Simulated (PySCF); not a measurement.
NMR shielding calculation of C3H10SSi2

C3H10SSi2, computed with GIAO KT2/pcSseg-1 NMR shielding, non-relativistic, IEF-PCM dimethylsulfoxide (PySCF 2.14.0).

The geometry comes from this level: GFN2-xTB. Figures and captions count atoms from 1; the log counts them from 0 in places.

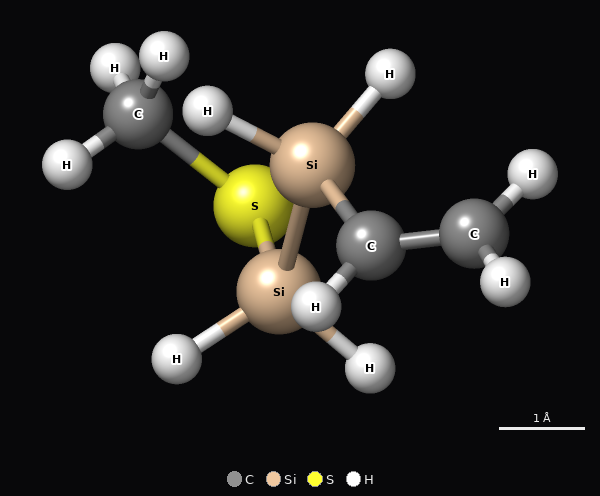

Figure 1. The structure as given in the input (ball-and-stick view, seen at a tilt). Bond lengths as drawn: C–C 1.32 Å, C–H 1.08 to 1.09 Å, C–S 1.82 Å, C–Si 1.88 Å, H–Si 1.46 to 1.48 Å, Si–Si 2.32 Å and S–Si 2.16 Å.

## Results in brief

- outcome: converged
- total energy: −1107.749559 hartree
- HOMO: −5.62 eV
- LUMO: −1.58 eV
- dipole moment: 2.51 D
- isotropic shielding, C: 50.1 to 169.1 ppm
- isotropic shielding, Si: 411.2 to 433.0 ppm
- isotropic shielding, S: 723.2 ppm
- isotropic shielding, H: 25.2 to 29.5 ppm
- hardware: 1 CPU thread, shared host
- wall time: 15 s
- peak memory: 0.87 GiB

## Input
```
{"job": {"xc": "KT2", "basis": "pcSseg-1", "solvent": "dimethylsulfoxide", "kind": "nmr", "pop": false}, "charge": 0, "multiplicity": 1}
C     -3.283935    -0.938236     0.458344
C     -2.435681    -0.045525    -0.025656
Si    -0.641519     0.134692     0.503424
Si     0.704722    -0.410364    -1.307339
S      2.741541    -0.760205    -0.692704
C      3.098261     0.827423     0.120552
H     -4.306813    -1.017267     0.121684
H     -2.989746    -1.637918     1.223828
H     -2.789012     0.633552    -0.793228
H     -0.448677     1.535952     0.923738
H     -0.407421    -0.693128     1.694320
H      0.415404    -1.658127    -2.003114
H      0.795641     0.652618    -2.316248
H      2.444308     0.955641     0.978442
H      2.962354     1.639590    -0.587336
H      4.132975     0.790246     0.444709
```

The first line tells a small driver script what to run in PySCF; the rest is the geometry in Å.

Command:
```bash
OMP_NUM_THREADS=1 python <driver script> task.json out
```

## Log
```
coarse grid: 14336 points
cycle   1  E = -1107.6124587938  dE =  2.161e-01  |g| = 4.749e-01  |ddm| = 3.583e+00
cycle   2  E = -1107.5572088090  dE =  5.525e-02  |g| = 6.399e-01  |ddm| = 1.198e+00
cycle   3  E = -1107.6740144593  dE = -1.168e-01  |g| = 7.599e-02  |ddm| = 7.529e-01
cycle   4  E = -1107.6754420190  dE = -1.428e-03  |g| = 2.881e-02  |ddm| = 1.149e-01
cycle   5  E = -1107.6756312656  dE = -1.892e-04  |g| = 1.300e-02  |ddm| = 3.392e-02
cycle   6  E = -1107.6756777018  dE = -4.644e-05  |g| = 3.021e-03  |ddm| = 1.382e-02
cycle   7  E = -1107.6756805598  dE = -2.858e-06  |g| = 6.228e-04  |ddm| = 3.900e-03
final grid: 122944 points
cycle   8  E = -1107.7494928399  dE = -1.504e-04  |g| = 2.032e-02  |ddm| = 3.326e-02
cycle   9  E = -1107.7494069861  dE =  8.585e-05  |g| = 2.426e-02  |ddm| = 3.735e-02
cycle  10  E = -1107.7495531550  dE = -1.462e-04  |g| = 4.655e-03  |ddm| = 2.708e-02
cycle  11  E = -1107.7495587742  dE = -5.619e-06  |g| = 7.918e-04  |ddm| = 4.559e-03
cycle  12  E = -1107.7495589499  dE = -1.757e-07  |g| = 2.124e-04  |ddm| = 8.821e-04
cycle  13  E = -1107.7495589605  dE = -1.057e-08  |g| = 7.816e-05  |ddm| = 2.171e-04
cycle  14  E = -1107.7495589621  dE = -1.608e-09  |g| = 1.560e-05  |ddm| = 7.661e-05
cycle  15  E = -1107.7495589622  dE = -7.549e-11  |g| = 3.608e-06  |ddm| = 2.276e-05
```

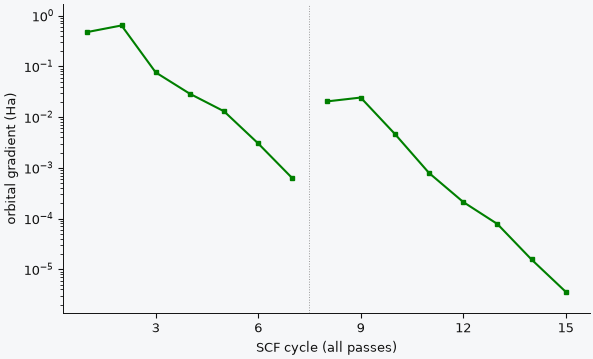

Figure 2. Convergence of the self-consistent field: orbital gradient against the SCF cycle. The dotted line marks the change from a coarse to the final integration grid. The first 7 cycles use a coarse grid, the final grid takes over at cycle 8, and the field converges after 15 cycles in all.

```
converged SCF energy = -1107.7495589622

GIAO shielding tensors (ppm)
atom      isotropic    diamagn.    paramagn.     s11        s22        s33       span
  0 C       50.128     252.466    -202.338    -62.037     54.159    158.261    220.298
  1 C       59.943     261.484    -201.541    -42.147     47.383    174.592    216.739
  2 Si     432.983     885.322    -452.339    381.538    437.535    479.876     98.338
  3 Si     411.152     883.074    -471.923    357.280    405.344    470.831    113.551
  4 S      723.176    1060.812    -337.637    614.143    660.861    894.523    280.380
  5 C      169.053     252.725     -83.672    158.962    159.491    188.706     29.744
  6 H       25.225      27.028      -1.803     21.946     24.583     29.146      7.201
  7 H       25.372      31.355      -5.983     21.903     24.708     29.505      7.603
  8 H       25.498      30.837      -5.339     24.005     24.586     27.902      3.897
  9 H       26.816      30.759      -3.943     23.271     26.562     30.615      7.343
 10 H       27.376      31.499      -4.123     24.098     26.816     31.215      7.117
 11 H       26.948      29.916      -2.968     23.077     25.629     32.138      9.060
 12 H       26.582      30.174      -3.592     21.839     25.789     32.117     10.278
 13 H       29.476      32.211      -2.735     23.680     28.636     36.112     12.432
 14 H       29.448      30.312      -0.863     24.597     26.982     36.765     12.169
 15 H       29.328      28.060       1.268     23.546     26.512     37.925     14.379
```

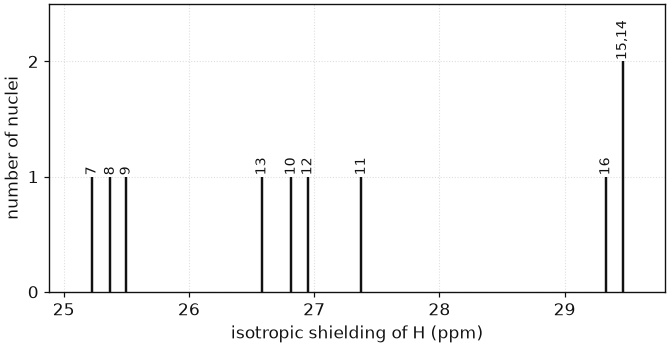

Figure 3. Isotropic shieldings of the hydrogen nuclei in this fixed geometry, labelled by atom number; shielding grows to the right, so chemical shift grows to the left. The least shielded is H7 (25.2 ppm), the most shielded H14 (29.5 ppm).

Hardware used: one thread of Intel Xeon Platinum 8581C. The machine was shared with other jobs.
